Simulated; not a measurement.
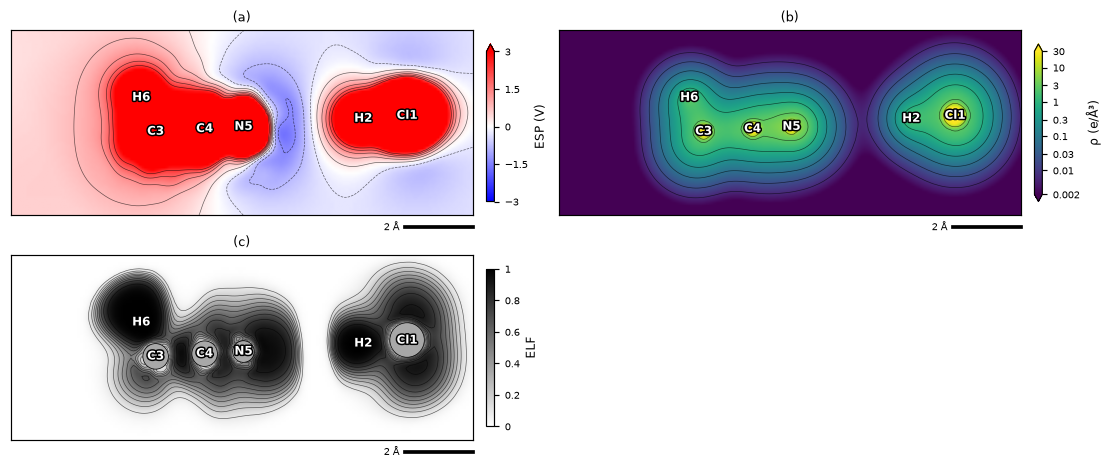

Figure 1: HCl···C₂H₃N (SMILES Cl.CC#N). (a) electrostatic potential; (b) total electron density; (c) electron localisation function on the plane of atoms C4, C3 and H6. Grey discs cover the atomic cores in the ELF map.

Geometry: rigid move from PBE0-D4/def2-TZVP.

All numbers below come from RKS PBE0-D4/def2-TZVPPD.

Input

```
crystal:
  periodic: [false, false, false]
  atoms:
    - {symbol: Cl, position_ang: [-1.548433, 0.730914, -3.792773]}
    - {symbol: H, position_ang: [-1.079532, 0.499333, -2.603754]}
    - {symbol: C, position_ang: [1.228172, -0.572111, 2.977553]}
    - {symbol: C, position_ang: [0.674072, -0.321385, 1.664589]}
    - {symbol: N, position_ang: [0.235224, -0.122601, 0.623941]}
    - {symbol: H, position_ang: [2.317473, -0.594608, 2.922950]}
    - {symbol: H, position_ang: [0.922950, 0.216624, 3.666600]}
    - {symbol: H, position_ang: [0.871205, -1.531485, 3.354675]}
basis:
  gaussian: {orbitals: "def2-TZVPPD.json"}
hamiltonian: {xc: pbe0, dispersion: d4}
output: {orbitals: {seedname: orbitals}}
```

Run with:

```sh
dft run in.yaml --threads 4 --pin off --events-out ev --progress --plain --max-ram 9574MiB
```

### Interpret the plot.

Atoms in the plane: Cl, H, C and N.
C–N (1.15 Å): the density is about 3.7 e/Å³ at the midpoint; the ELF peaks at about 0.85 between the atoms; a short, multiple covalent bond.
C–C (1.45 Å): the density is about 1.9 e/Å³ at the midpoint; the ELF peaks at about 0.95 between the atoms (a covalent bond).
C–H (1.09 Å): ρ is about 2 e/Å³ halfway; the ELF climbs to about 1 towards the hydrogen, as it does in any bond to H; an ordinary covalent bond to hydrogen.
Cl–H (1.30 Å): ρ at the midpoint is about 1.9 e/Å³; the ELF climbs to about 1 towards the hydrogen.
The ELF also peaks beside Cl1, away from the bonds: lone-pair regions.
Outside the dense part of the complex the potential is most negative (−1.6 V) near N5.

The PBE0-D4/def2-TZVPPD run behind this (8 atoms in its input) needed 2.1 s on 4 threads of Arm Neoverse V1. The host was shared, and the program was a development build.
